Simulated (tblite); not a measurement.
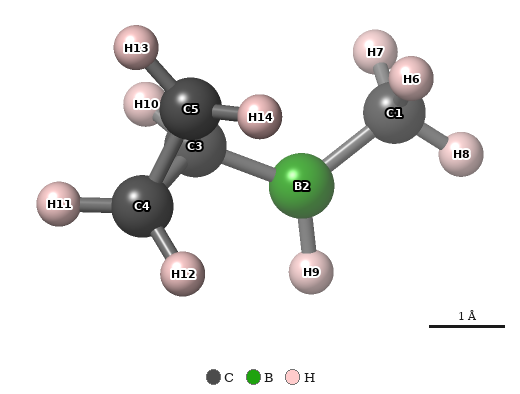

Figure 1. The structure as given in the input (ball-and-stick view, seen at a tilt; atoms are numbered from 1 in the order of the input). Bond lengths as drawn: B–C 1.58 to 1.59 Å, B–H 1.20 Å, C–C 1.50 to 1.53 Å and C–H 1.11 to 1.12 Å.

# Geometry relaxation of C$_{4}$H$_{9}$B

- system: C$_{4}$H$_{9}$B, SMILES CBC1CC1
- method: GFN2-xTB geometry optimisation, gas phase (tblite 0.8.0)

It belongs to a series of runs on one base structure; here: H on B replaced by cPr.

The program's output:
```
step      E/eV     max force
  0    -389.87489    1.429
  1    -390.00633    0.956
  2    -390.12437    0.518
  3    -390.13932    0.378
  4    -390.15865    0.295
  5    -390.16561    0.260
  6    -390.17334    0.156
  7    -390.17599    0.121
  8    -390.17780    0.082
  9    -390.17886    0.099
 10    -390.18002    0.092
 11    -390.18141    0.109
 12    -390.18298    0.131
 13    -390.18433    0.132
 14    -390.18549    0.096
 15    -390.18674    0.087
 16    -390.18815    0.101
 17    -390.18934    0.098
 18    -390.19008    0.097
 19    -390.19059    0.073
 20    -390.19112    0.067
 21    -390.19169    0.060
 22    -390.19216    0.049
 23    -390.19255    0.047
 24    -390.19296    0.061
 25    -390.19340    0.055
 26    -390.19368    0.035
 27    -390.19380    0.023
 28    -390.19387    0.022
 29    -390.19395    0.026
 30    -390.19406    0.035
 31    -390.19416    0.030
 32    -390.19421    0.019
 33    -390.19424    0.020
 34    -390.19428    0.020
 35    -390.19434    0.030
 36    -390.19443    0.037
 37    -390.19454    0.029
 38    -390.19466    0.031
 39    -390.19482    0.033
 40    -390.19509    0.060
 41    -390.19557    0.093
 42    -390.19637    0.111
 43    -390.19760    0.106
 44    -390.19956    0.168
 45    -390.20344    0.216
 46    -390.21086    0.315
 47    -390.21732    0.509
 48    -390.23242    0.836
 49    -390.24859    0.612
 50    -390.26166    0.671
 51    -390.27614    0.175
 52    -390.27960    0.206
 53    -390.28284    0.176
 54    -390.28632    0.121
 55    -390.28849    0.102
 56    -390.29179    0.126
 57    -390.29377    0.111
 58    -390.29656    0.131
 59    -390.29902    0.124
 60    -390.30167    0.123
 61    -390.30380    0.097
 62    -390.30558    0.101
 63    -390.30735    0.142
 64    -390.30989    0.169
 65    -390.31533    0.200
 66    -390.32258    0.272
 67    -390.33301    0.281
 68    -390.34363    0.220
 69    -390.35229    0.233
 70    -390.35625    0.274
 71    -390.36260    0.281
 72    -390.36734    0.161
 73    -390.37209    0.092
 74    -390.37436    0.126
 75    -390.37564    0.080
 76    -390.37675    0.078
 77    -390.37771    0.071
 78    -390.37820    0.051
 79    -390.37854    0.064
 80    -390.37886    0.070
 81    -390.37928    0.059
 82    -390.38001    0.042
 83    -390.38052    0.049
 84    -390.38085    0.034
 85    -390.38103    0.031
 86    -390.38117    0.031
 87    -390.38131    0.033
 88    -390.38141    0.025
 89    -390.38147    0.018
 90    -390.38151    0.014
 91    -390.38154    0.013
 92    -390.38156    0.012
 93    -390.38157    0.006
```

Trajectory as extended XYZ (Å, eV, eV/Å), 15 of the 94 frames kept, from step=0 to step=93:
```
14
Properties=species:S:1:pos:R:3:forces:R:3 step=0 energy=-389.87489
C     1.9728    0.7793   -0.3021   -0.1580  -0.0300   0.2930
B     0.9929   -0.3783    0.1679    0.3790  -0.5550  -0.2670
C    -0.3853   -0.6358   -0.5589   -0.4520   0.5020   0.3370
C    -1.5928   -0.8323    0.3433   -0.0490  -0.2310  -0.0360
C    -1.4177    0.4788   -0.3699   -0.1680  -0.3270  -0.2230
H     1.4549    1.7613   -0.1757    0.6140  -0.6780  -0.2830
H     2.2206    0.6389   -1.3747   -0.0810   0.3400   0.7080
H     2.9001    0.7716    0.3083   -0.5250   0.2650  -0.6220
H     1.3483   -1.1191    1.0387   -0.2650   0.3540  -0.2610
H    -0.4450   -1.1333   -1.5482    0.1940   0.3300   0.7630
H    -2.3923   -1.4869   -0.0756    0.6810   0.4700   0.9610
H    -1.4042   -0.7804    1.4470   -0.4580  -0.5300  -1.2460
H    -2.1226    0.6153   -1.2183    0.7110   0.5120   0.8530
H    -1.1303    1.3204    0.2910   -0.4240  -0.4230  -0.9790
14
Properties=species:S:1:pos:R:3:forces:R:3 step=7 energy=-390.17599
C     1.9678    0.7557   -0.2938    0.0240  -0.0210  -0.0350
B     1.0194   -0.4185    0.1445   -0.0470   0.0710   0.0450
C    -0.3875   -0.6059   -0.5269    0.0100   0.0070   0.0130
C    -1.5955   -0.8416    0.3342   -0.0860   0.0830   0.0160
C    -1.4291    0.4707   -0.3759   -0.0950   0.0100   0.0720
H     1.4790    1.7251   -0.1981   -0.0490  -0.0440   0.0180
H     2.2215    0.6717   -1.3490    0.0360  -0.0080  -0.0440
H     2.8935    0.8001    0.2727    0.0460   0.0180  -0.0320
H     1.3269   -1.1202    1.0325    0.0290  -0.0660  -0.0060
H    -0.4059   -1.1102   -1.4899    0.0500   0.0190   0.0220
H    -2.3794   -1.5097    0.0033    0.0720   0.0200  -0.0390
H    -1.4478   -0.8561    1.4057   -0.0230   0.0060  -0.0430
H    -2.0924    0.6982   -1.2005    0.0760  -0.0510   0.0210
H    -1.1712    1.3401    0.2140   -0.0430  -0.0440  -0.0080
14
Properties=species:S:1:pos:R:3:forces:R:3 step=13 energy=-390.18433
C     1.9758    0.7451   -0.3038    0.0320   0.0690   0.0020
B     1.0182   -0.4109    0.1612    0.1170  -0.0520  -0.0330
C    -0.3878   -0.5888   -0.5042   -0.0140   0.0060   0.0110
C    -1.6084   -0.8355    0.3361   -0.0030  -0.0340   0.0140
C    -1.4436    0.4760   -0.3668    0.0240   0.0140  -0.0280
H     1.4647    1.7025   -0.1976    0.0190   0.0180  -0.0280
H     2.2318    0.6707   -1.3606   -0.0650  -0.0360   0.0060
H     2.9092    0.8099    0.2503   -0.0120  -0.0280   0.0080
H     1.3347   -1.1402    1.0231    0.0350  -0.0160   0.0460
H    -0.3813   -1.0930   -1.4668    0.0050   0.0130  -0.0220
H    -2.3697   -1.5173   -0.0146    0.0090   0.0150  -0.0170
H    -1.4679   -0.8587    1.4071   -0.0650   0.0210   0.0020
H    -2.0803    0.6926   -1.2118   -0.0180  -0.0020   0.0070
H    -1.1961    1.3471    0.2214   -0.0640   0.0130   0.0320
14
Properties=species:S:1:pos:R:3:forces:R:3 step=20 energy=-390.19112
C     1.9845    0.7415   -0.3095   -0.0010   0.0270   0.0080
B     1.0401   -0.4200    0.1720    0.0050   0.0330   0.0320
C    -0.3777   -0.5727   -0.4775   -0.0430   0.0090   0.0160
C    -1.6159   -0.8332    0.3337   -0.0050  -0.0660   0.0110
C    -1.4497    0.4806   -0.3605    0.0210   0.0160  -0.0330
H     1.4656    1.6960   -0.2090    0.0520  -0.0050  -0.0070
H     2.2153    0.6534   -1.3716   -0.0140  -0.0230   0.0340
H     2.9265    0.8141    0.2298   -0.0300  -0.0080  -0.0340
H     1.3672   -1.1611    1.0229    0.0250   0.0180  -0.0240
H    -0.3583   -1.0670   -1.4470   -0.0040   0.0010   0.0100
H    -2.3582   -1.5205   -0.0425   -0.0240  -0.0270  -0.0110
H    -1.5183   -0.8506    1.4090    0.0010  -0.0120   0.0070
H    -2.0725    0.6852   -1.2182   -0.0040   0.0210  -0.0290
H    -1.2493    1.3539    0.2412    0.0220   0.0180   0.0190
14
Properties=species:S:1:pos:R:3:forces:R:3 step=27 energy=-390.19380
C     1.9840    0.7462   -0.3084    0.0010  -0.0060  -0.0040
B     1.0412   -0.4098    0.1868   -0.0180   0.0040   0.0030
C    -0.3790   -0.5664   -0.4603    0.0020  -0.0020  -0.0040
C    -1.6277   -0.8386    0.3299    0.0100   0.0000   0.0010
C    -1.4565    0.4813   -0.3575    0.0080   0.0000   0.0030
H     1.4869    1.7115   -0.2184    0.0110   0.0080  -0.0120
H     2.1986    0.6293   -1.3702    0.0000   0.0100  -0.0120
H     2.9347    0.8099    0.2137    0.0060   0.0010   0.0030
H     1.3966   -1.1624    1.0151   -0.0230   0.0030   0.0010
H    -0.3479   -1.0562   -1.4320    0.0140  -0.0110   0.0040
H    -2.3596   -1.5321   -0.0582    0.0060   0.0120  -0.0060
H    -1.5441   -0.8574    1.4066   -0.0140  -0.0120   0.0050
H    -2.0631    0.6920   -1.2265    0.0010  -0.0030   0.0090
H    -1.2648    1.3521    0.2522   -0.0030  -0.0040   0.0100
14
Properties=species:S:1:pos:R:3:forces:R:3 step=33 energy=-390.19424
C     1.9851    0.7477   -0.3105    0.0010  -0.0050  -0.0040
B     1.0397   -0.4048    0.1895   -0.0020  -0.0030   0.0020
C    -0.3786   -0.5654   -0.4574    0.0030  -0.0010   0.0000
C    -1.6285   -0.8401    0.3299   -0.0030   0.0000  -0.0070
C    -1.4565    0.4812   -0.3552   -0.0050  -0.0030   0.0070
H     1.4953    1.7170   -0.2246   -0.0020   0.0000   0.0030
H     2.1961    0.6274   -1.3729    0.0080  -0.0030  -0.0060
H     2.9371    0.8078    0.2100    0.0070   0.0020  -0.0040
H     1.3915   -1.1605    1.0157    0.0020   0.0100   0.0170
H    -0.3410   -1.0586   -1.4273   -0.0070   0.0060   0.0000
H    -2.3591   -1.5307   -0.0651   -0.0010  -0.0060  -0.0070
H    -1.5530   -0.8640    1.4072    0.0020   0.0000  -0.0070
H    -2.0617    0.6927   -1.2248   -0.0040   0.0040   0.0100
H    -1.2671    1.3499    0.2583    0.0010  -0.0010  -0.0030
14
Properties=species:S:1:pos:R:3:forces:R:3 step=40 energy=-390.19509
C     1.9932    0.7435   -0.3210    0.0050   0.0060  -0.0020
B     1.0367   -0.3963    0.1979    0.0480   0.0360  -0.0020
C    -0.3789   -0.5646   -0.4537    0.0090   0.0110  -0.0090
C    -1.6325   -0.8486    0.3232   -0.0050   0.0010   0.0130
C    -1.4596    0.4796   -0.3461   -0.0070   0.0050  -0.0020
H     1.5110    1.7184   -0.2351    0.0030  -0.0410  -0.0050
H     2.2020    0.6208   -1.3845   -0.0260  -0.0130   0.0280
H     2.9496    0.8040    0.1942   -0.0380  -0.0260  -0.0070
H     1.3792   -1.1302    1.0488   -0.0080   0.0280   0.0010
H    -0.3382   -1.0523   -1.4252    0.0060   0.0140  -0.0370
H    -2.3581   -1.5347   -0.0892   -0.0020  -0.0060   0.0140
H    -1.5675   -0.8839    1.4002    0.0070  -0.0140   0.0150
H    -2.0692    0.7003   -1.2098    0.0170   0.0010  -0.0300
H    -1.2684    1.3435    0.2731   -0.0080  -0.0030   0.0220
14
Properties=species:S:1:pos:R:3:forces:R:3 step=46 energy=-390.21086
C     2.0513    0.6877   -0.4016   -0.0710  -0.0690  -0.0320
B     1.0131   -0.2795    0.2729   -0.2900  -0.1230   0.0120
C    -0.3696   -0.5420   -0.4442    0.0130  -0.0910   0.0910
C    -1.6500   -0.9226    0.2683    0.1040  -0.0470  -0.1290
C    -1.4915    0.4637   -0.2643    0.1240  -0.0490   0.1010
H     1.6505    1.6954   -0.3371   -0.0500   0.1690   0.0340
H     2.1917    0.5067   -1.4596   -0.0150  -0.0770  -0.2120
H     3.0287    0.7046    0.0628    0.1240  -0.0360   0.1030
H     1.2608   -0.7343    1.3329   -0.1680   0.0460  -0.1020
H    -0.3128   -0.9295   -1.4639    0.0780   0.0960   0.1550
H    -2.3374   -1.5672   -0.2607    0.0070  -0.0620   0.0000
H    -1.6637   -1.0931    1.3385    0.1730   0.1310  -0.1380
H    -2.0773    0.7656   -1.1267    0.1430  -0.0010   0.1860
H    -1.2944    1.2441    0.4557   -0.1730   0.1160  -0.0680
14
Properties=species:S:1:pos:R:3:forces:R:3 step=53 energy=-390.28284
C     2.0603    0.6158   -0.4717    0.0120   0.0130   0.0860
B     0.9370   -0.1379    0.3374   -0.0030  -0.0770  -0.1050
C    -0.3398   -0.5414   -0.4377   -0.0630   0.0250  -0.0130
C    -1.6254   -1.0087    0.1983    0.0240   0.1210  -0.0380
C    -1.4813    0.4307   -0.1532   -0.0490   0.0290  -0.0530
H     1.7910    1.6759   -0.4316    0.0930  -0.0490  -0.0170
H     2.1289    0.3557   -1.5284   -0.0320  -0.0240   0.1330
H     3.0491    0.5306   -0.0279    0.0290   0.0230  -0.0430
H     1.0061   -0.2422    1.5072   -0.0310   0.0270  -0.1020
H    -0.2527   -0.7700   -1.4983    0.0170  -0.0340   0.1090
H    -2.3131   -1.6040   -0.3848    0.0930  -0.0370  -0.0610
H    -1.6187   -1.2727    1.2437    0.0730   0.0020   0.0550
H    -1.9907    0.8175   -1.0244   -0.1190   0.0360   0.1250
H    -1.3514    1.1502    0.6442   -0.0450  -0.0540  -0.0750
14
Properties=species:S:1:pos:R:3:forces:R:3 step=60 energy=-390.30167
C     2.0804    0.5927   -0.4667    0.0500  -0.0370  -0.0290
B     0.9262   -0.1051    0.3427   -0.0060   0.0910  -0.0830
C    -0.3419   -0.5056   -0.4438   -0.0160  -0.0140   0.0050
C    -1.6138   -1.0166    0.1842    0.0270   0.0250  -0.0210
C    -1.5109    0.4292   -0.1370    0.0230   0.0140  -0.0420
H     1.8604    1.6607   -0.4504   -0.0090   0.0630  -0.0160
H     2.1073    0.2993   -1.5133    0.0540   0.0040  -0.0170
H     3.0818    0.4944   -0.0569   -0.0060  -0.0890   0.0640
H     0.9394   -0.1305    1.5125    0.0220  -0.0450   0.0580
H    -0.2404   -0.7521   -1.4983   -0.0320   0.0840   0.0510
H    -2.2580   -1.6242   -0.4322   -0.0230  -0.0630   0.0140
H    -1.5973   -1.3035    1.2237    0.0200  -0.0280   0.0230
H    -2.0505    0.8421   -0.9756   -0.0650  -0.0330   0.0200
H    -1.3833    1.1189    0.6839   -0.0390   0.0280  -0.0270
14
Properties=species:S:1:pos:R:3:forces:R:3 step=66 energy=-390.32258
C     2.1217    0.5621   -0.4698   -0.0460   0.0320   0.0660
B     0.9164   -0.0416    0.3326   -0.0220  -0.1470   0.0710
C    -0.3557   -0.4287   -0.4564   -0.0950   0.0190   0.0390
C    -1.5988   -1.0173    0.1800    0.1670  -0.1000  -0.0150
C    -1.5672    0.4341   -0.1360   -0.2220  -0.0680   0.1410
H     1.9350    1.6413   -0.4683    0.1870  -0.0660  -0.0710
H     2.1527    0.2399   -1.5063    0.0460   0.0550  -0.0560
H     3.1025    0.3999   -0.0299   -0.0290   0.0630   0.0230
H     0.9337   -0.0832    1.5091   -0.0260   0.0200  -0.1050
H    -0.2566   -0.6515   -1.5148    0.0010   0.0190   0.0160
H    -2.1914   -1.6883   -0.4326    0.0150   0.1790   0.0900
H    -1.5441   -1.3159    1.2192    0.0070   0.0400  -0.0960
H    -2.1702    0.8213   -0.9403    0.0130  -0.0440  -0.1560
H    -1.4787    1.1275    0.6863    0.0050  -0.0030   0.0530
14
Properties=species:S:1:pos:R:3:forces:R:3 step=73 energy=-390.37209
C     2.1944    0.4659   -0.4692    0.0370   0.0530   0.0180
B     0.8710    0.1224    0.3079    0.0200   0.0410  -0.0370
C    -0.4073   -0.2197   -0.4857   -0.0060   0.0010   0.0080
C    -1.5121   -1.0391    0.1558   -0.0440  -0.0150   0.0330
C    -1.7368    0.4048   -0.0812    0.0440   0.0220   0.0200
H     2.2464    1.5558   -0.5503    0.0450  -0.0800  -0.0010
H     2.2233    0.0742   -1.4835   -0.0040   0.0140  -0.0020
H     3.1041    0.1527    0.0389   -0.0220   0.0250   0.0230
H     0.8336    0.1826    1.4802    0.0110   0.0130  -0.0270
H    -0.3058   -0.3638   -1.5570   -0.0570  -0.0340  -0.0060
H    -2.0240   -1.7687   -0.4561    0.0020   0.0730   0.0040
H    -1.3585   -1.3562    1.1763    0.0020  -0.0540  -0.0160
H    -2.4046    0.7155   -0.8714    0.0270  -0.0210   0.0040
H    -1.7245    1.0730    0.7680   -0.0540  -0.0380  -0.0190
14
Properties=species:S:1:pos:R:3:forces:R:3 step=80 energy=-390.37886
C     2.2142    0.4464   -0.4672   -0.0010  -0.0130   0.0190
B     0.8566    0.1946    0.2899    0.0110  -0.0230   0.0130
C    -0.4222   -0.1673   -0.4958   -0.0410   0.0160  -0.0030
C    -1.4840   -1.0453    0.1487   -0.0120   0.0070   0.0130
C    -1.7705    0.3917   -0.0610    0.0090  -0.0200   0.0270
H     2.3627    1.5221   -0.5738   -0.0150  -0.0020  -0.0010
H     2.2333    0.0237   -1.4685    0.0110   0.0170  -0.0320
H     3.0870    0.0789    0.0690   -0.0280  -0.0060   0.0340
H     0.7974    0.2929    1.4602    0.0340   0.0350  -0.0500
H    -0.3439   -0.2967   -1.5714    0.0090  -0.0140   0.0100
H    -1.9817   -1.7759   -0.4717    0.0230   0.0130  -0.0190
H    -1.2957   -1.3857    1.1558   -0.0200  -0.0050  -0.0100
H    -2.4591    0.6784   -0.8420    0.0020  -0.0050   0.0090
H    -1.7947    1.0416    0.8006    0.0180  -0.0010  -0.0110
14
Properties=species:S:1:pos:R:3:forces:R:3 step=86 energy=-390.38117
C     2.2171    0.4366   -0.4692   -0.0020  -0.0020   0.0030
B     0.8519    0.2140    0.2818    0.0130   0.0100  -0.0100
C    -0.4283   -0.1559   -0.4960   -0.0160  -0.0200  -0.0010
C    -1.4794   -1.0502    0.1454    0.0050   0.0070  -0.0050
C    -1.7783    0.3860   -0.0483    0.0100  -0.0120  -0.0080
H     2.3847    1.5096   -0.5755    0.0030  -0.0030   0.0140
H     2.2436    0.0143   -1.4710    0.0040  -0.0040  -0.0020
H     3.0726    0.0541    0.0845   -0.0110   0.0060  -0.0040
H     0.7961    0.3591    1.4460    0.0050   0.0050  -0.0110
H    -0.3551   -0.2903   -1.5716    0.0170   0.0220   0.0130
H    -1.9632   -1.7737   -0.4934   -0.0160  -0.0100   0.0100
H    -1.2898   -1.4087    1.1456   -0.0080   0.0140  -0.0020
H    -2.4738    0.6738   -0.8223   -0.0130   0.0020   0.0000
H    -1.7988    1.0309    0.8169    0.0080  -0.0140   0.0030
14
Properties=species:S:1:pos:R:3:forces:R:3 step=93 energy=-390.38157
C     2.2192    0.4310   -0.4691   -0.0010   0.0000   0.0000
B     0.8483    0.2279    0.2759    0.0000  -0.0030   0.0040
C    -0.4320   -0.1481   -0.4998    0.0050   0.0020   0.0010
C    -1.4739   -1.0527    0.1420    0.0010  -0.0010   0.0020
C    -1.7840    0.3816   -0.0454    0.0010   0.0040  -0.0030
H     2.4030    1.5012   -0.5741    0.0040   0.0020   0.0020
H     2.2480    0.0051   -1.4692    0.0010   0.0020  -0.0050
H     3.0646    0.0384    0.0925    0.0000  -0.0020   0.0000
H     0.7910    0.3898    1.4375   -0.0020   0.0010  -0.0020
H    -0.3570   -0.2745   -1.5758   -0.0030  -0.0010   0.0000
H    -1.9576   -1.7786   -0.4943   -0.0020  -0.0060   0.0010
H    -1.2783   -1.4098    1.1414   -0.0020   0.0000   0.0000
H    -2.4876    0.6677   -0.8129   -0.0010   0.0000  -0.0040
H    -1.8043    1.0204    0.8241    0.0010   0.0010   0.0030
```

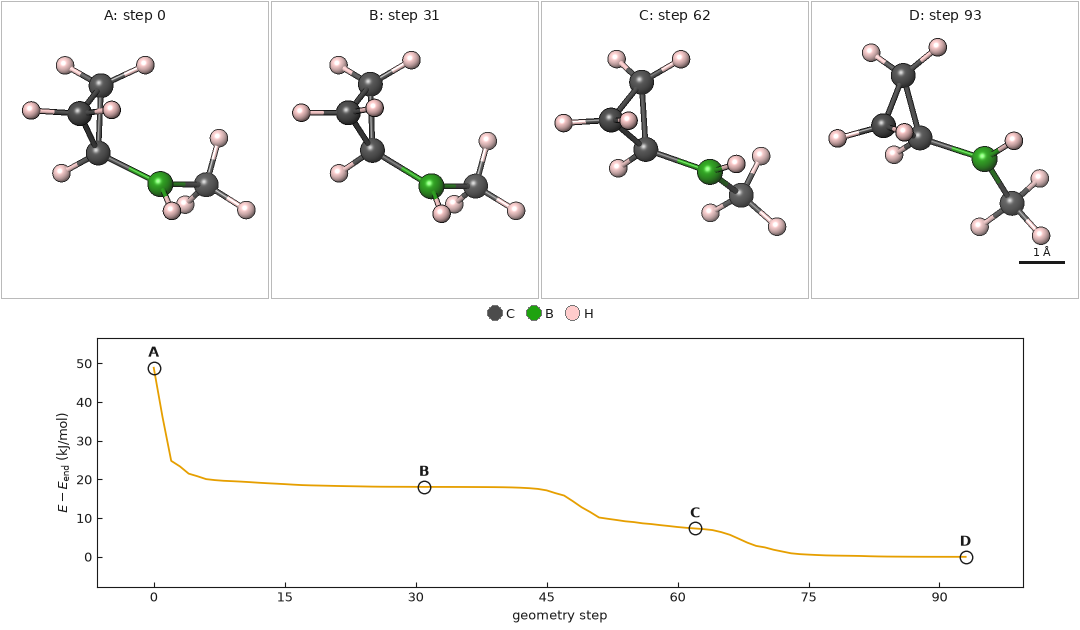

Figure 2. Frames of the relaxation (ball-and-stick view, seen at a tilt) above the curves, on which the letters mark them (steps are counted from 0).

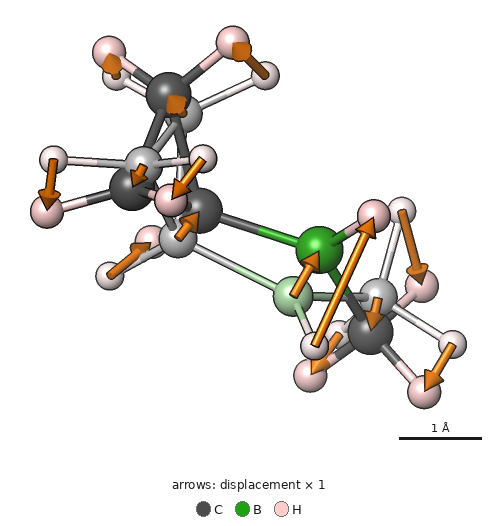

Figure 3. Start (faint) and end (solid) with the displacements as orange arrows, at true length (ball-and-stick view, seen at a tilt). The two geometries are laid on each other by the best rigid fit. H9 moves most after the best rigid fit: 1.77 Å. Largest moves by element: H 1.77 Å, B 0.67 Å, C 0.47 Å. Among the contacts that change: C4–H12 1.121 → 1.079 Å, B2–C3 1.579 → 1.543 Å, C4–H11 1.115 → 1.080 Å, C1–H6 1.117 → 1.091 Å. Among the angles that change: H13–C5–H14 121.8° → 113.8°, H11–C4–H12 121.2° → 113.9°, B2–C3–C5 114.4° → 120.1°. Over 93 geometry steps the energy falls by 48.9 kJ/mol. The largest force component goes from 1.2 to 0.006 eV/Å. (Atoms are counted from 1 in the order of the input.)

This output came from the following input.

The input:
```
{"job": {"kind": "relax", "xc": "GFN2-xTB", "basis": "xTB"}, "charge": 0, "multiplicity": 1}
C      1.972800     0.779300    -0.302100
B      0.992900    -0.378300     0.167900
C     -0.385300    -0.635800    -0.558900
C     -1.592800    -0.832300     0.343300
C     -1.417700     0.478800    -0.369900
H      1.454900     1.761300    -0.175700
H      2.220600     0.638900    -1.374700
H      2.900100     0.771600     0.308300
H      1.348300    -1.119100     1.038700
H     -0.445000    -1.133300    -1.548200
H     -2.392300    -1.486900    -0.075600
H     -1.404200    -0.780400     1.447000
H     -2.122600     0.615300    -1.218300
H     -1.130300     1.320400     0.291000
```

The first line tells a small driver script what to run in tblite; the rest is the geometry in Å.

Command:
```bash
OMP_NUM_THREADS=1 python <driver script> task.json out
```

Results in brief:

- outcome: converged
- total energy: −390.3816 eV
- hardware: 1 CPU thread, shared host
- peak memory: 0.18 GiB

Timing: the GFN2-xTB geometry optimisation behind this (14 atoms in its input) needed 0.3 s of wall time on one thread of Arm Neoverse V2. The machine was shared with other jobs, which can slow a run.
